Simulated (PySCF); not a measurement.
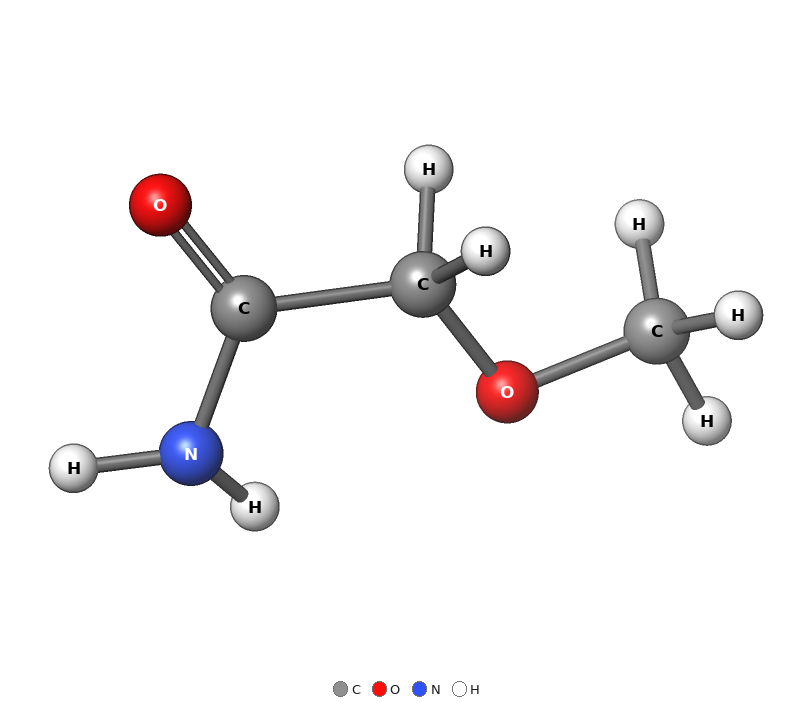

Geometry: a frame of a GFN2-xTB molecular-dynamics simulation, not a minimum. Properties computed with PBE0/def2-SVPD, gas phase (PySCF 2.14.0). Excitations: vertical, linear response.

Computed properties:

The species is C₃H₇NO₂ (`COCC(N)=O`).
- dipole moment: 3.46 D
- HOMO energy (Kohn–Sham orbital): −7.57 eV
- LUMO energy (Kohn–Sham orbital): 0.33 eV
- HOMO–LUMO gap: 7.89 eV
- mean static polarisability: 54.7 bohr³
- lowest vertical singlet excitation: 5.68 eV
- its oscillator strength: 0.001
- brightest of the 5 lowest singlets: 7.53 eV
- its oscillator strength: 0.05

Cost: the TDDFT PBE0/def2-SVPD run behind this (13 atoms in its input) took 18 s of wall time on one thread (processor not recorded).
